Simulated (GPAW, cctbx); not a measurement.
# Structure factors of TaS₂ by PBE, LDA, RPBE and r²SCAN

TaS₂ in the trigonal space group P3̄m1, with a = 3.398 Å and c = 6.731 Å. The same cell was run with PBE, LDA, RPBE and r²SCAN in GPAW, and the bars show how far three structure factors of the conventional cell lie from those by PBE. The cell and the atoms were relaxed with PBE first. Core electrons are frozen as in free atoms, for r²SCAN as in those by PBE.

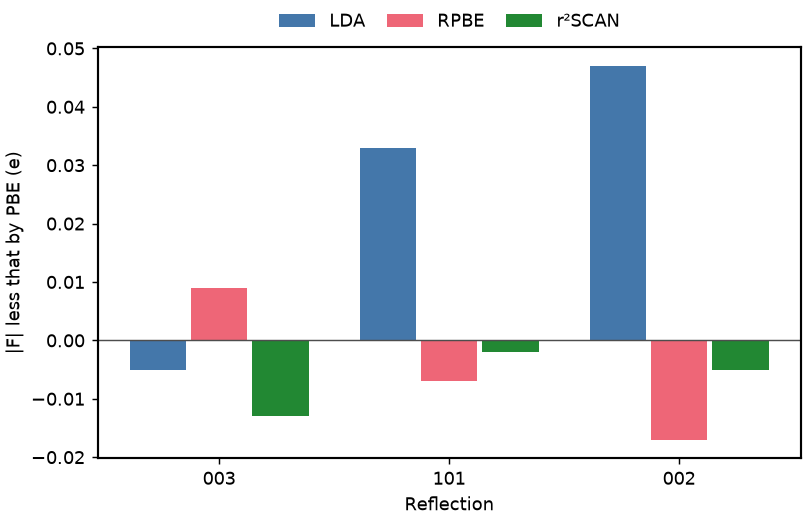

| functional | F(003) (e) | F(101) (e) | F(002) (e) |
| --- | --- | --- | --- |
| PBE | 50.191 | 40.815 | 40.903 |
| LDA | 50.186 | 40.848 | 40.950 |
| RPBE | 50.200 | 40.808 | 40.886 |
| r²SCAN | 50.178 | 40.813 | 40.898 |

The largest difference is 0.047 e, by LDA on 002. For comparison, bonding itself changes |F| of 002 by −0.276 e with PBE, so the choice of functional is a small correction to it.

Unless a measurement is named, the values are calculated.

Wall times of the underlying runs (TaS2), on shared hosts:

| program | run | level | atoms | k-mesh | cutoff | hardware | runs | wall time |
| --- | --- | --- | --- | --- | --- | --- | --- | --- |
| GPAW | SCF and density | PBE | 3 | 6×6×3 | 450 eV | 4 MPI ranks of Arm Neoverse V2 | 1 | 5.3 s |
| cctbx | structure factors | – | – | – | – | 1 thread of Arm Neoverse V2 | 3 | 0.19 to 0.22 s each |
| GPAW | SCF and density | LDA | 3 | 6×6×3 | 450 eV | 4 MPI ranks of Arm Neoverse V2 | 1 | 5.1 s |
| GPAW | SCF and density | RPBE | 3 | 6×6×3 | 450 eV | 4 MPI ranks of Arm Neoverse V2 | 1 | 5.4 s |
| GPAW | SCF and density | r2SCAN | 3 | 6×6×3 | 450 eV | 4 MPI ranks of Arm Neoverse V2 | 1 | 11 s |

Each time is that of one step. Some steps read the files of earlier runs, which need not all be listed here.
